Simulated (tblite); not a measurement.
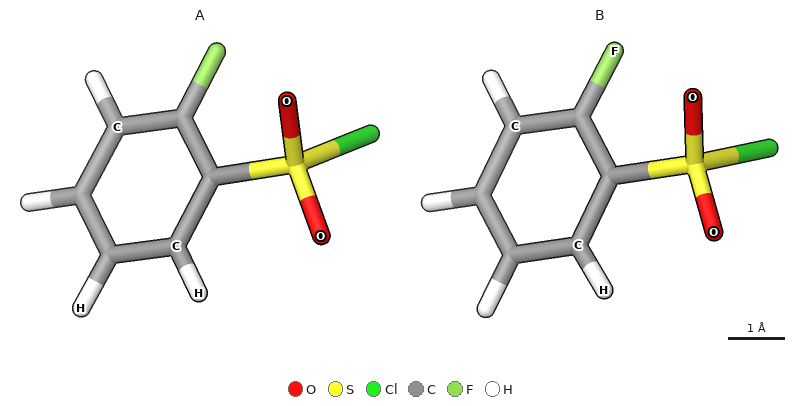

Two geometries of C6H4ClFO2S, drawn at one scale. One is the start of a relaxation, the other its converged end. Style: stick. Shown at a tilt.

These are results of GFN2-xTB geometry optimisation, gas phase (tblite 0.8.0), not measurements. 

Which geometry has the lower energy?

Structure B is the relaxed one. After 53 geometry steps the energy has fallen by 0.134 eV. The largest move after the best rigid fit is that of the Cl atom, 0.26 Å. Largest moves by element: Cl 0.26 Å, O 0.22 Å, H 0.13 Å, F 0.08 Å, C 0.05 Å, S 0.03 Å. Near-neighbour distances that change, for instance: O–S 1.455 → 1.423 Å, C–S 1.750 → 1.778 Å, C–C 1.401 → 1.379 Å, C–H 1.101 → 1.078 Å. Bond angles that change, for instance: Cl–S–C 104.0° → 100.9°, C–C–H 120.9° → 118.3°, O–S–C 109.3° → 111.6°. The run took 0.82 s on 1 thread of Arm Neoverse N1, with other jobs on the host.
